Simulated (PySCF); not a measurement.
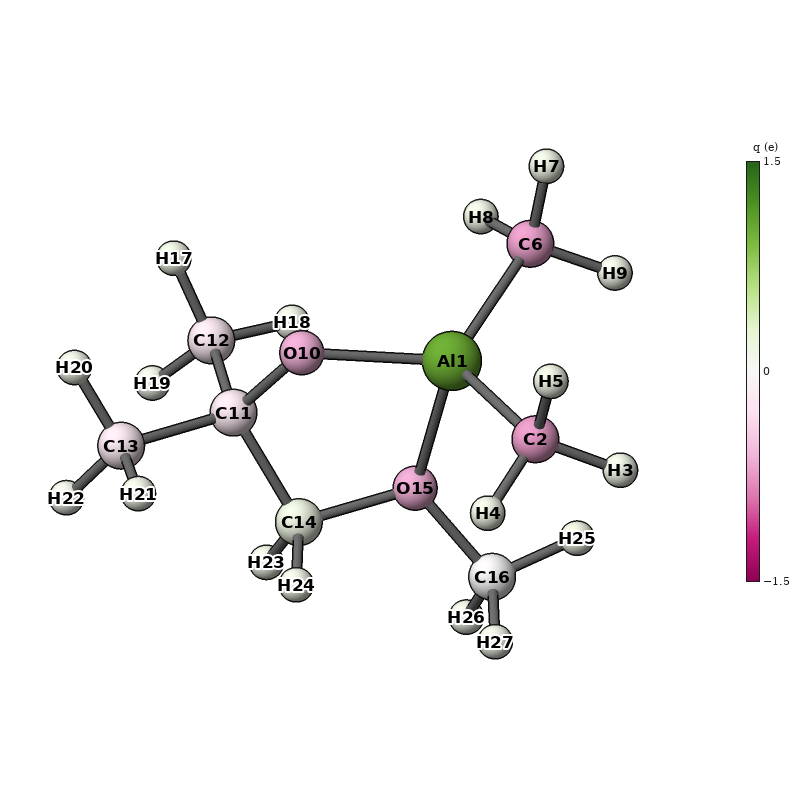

Atoms are coloured by their Mulliken charges. The geometry was computed by an optimisation with PBE0-D3(BJ)/def2-SVP. No frequency run is at hand to confirm it as a minimum. Properties computed with PBE0/pcSseg-1 (pcSseg-2 on Al), gas phase (PySCF 2.14.0).

List the Mulliken charges.

```
atom  value (e)
 Al1       1.00
  C2      −0.71
  H3       0.11
  H4       0.12
  H5       0.13
  C6      −0.70
  H7       0.13
  H8       0.12
  H9       0.11
 O10      −0.63
 C11      −0.19
 C12      −0.18
 C13      −0.17
 C14       0.14
 O15      −0.64
 C16      −0.02
 H17       0.13
 H18       0.12
 H19       0.10
 H20       0.13
 H21       0.12
 H22       0.10
 H23       0.12
 H24       0.12
 H25       0.15
 H26       0.13
 H27       0.13
```

Mulliken values depend strongly on the basis set and can even reverse the polarity of a bond.

Time and hardware: the PBE0/pcSseg-1 Al:pcSseg-2 NMR shielding run behind this (27 atoms in its input) needed 70 s on 2 threads of Intel Xeon Platinum 8259CL, with a peak memory of 2.2 GiB. The host was shared with other jobs.
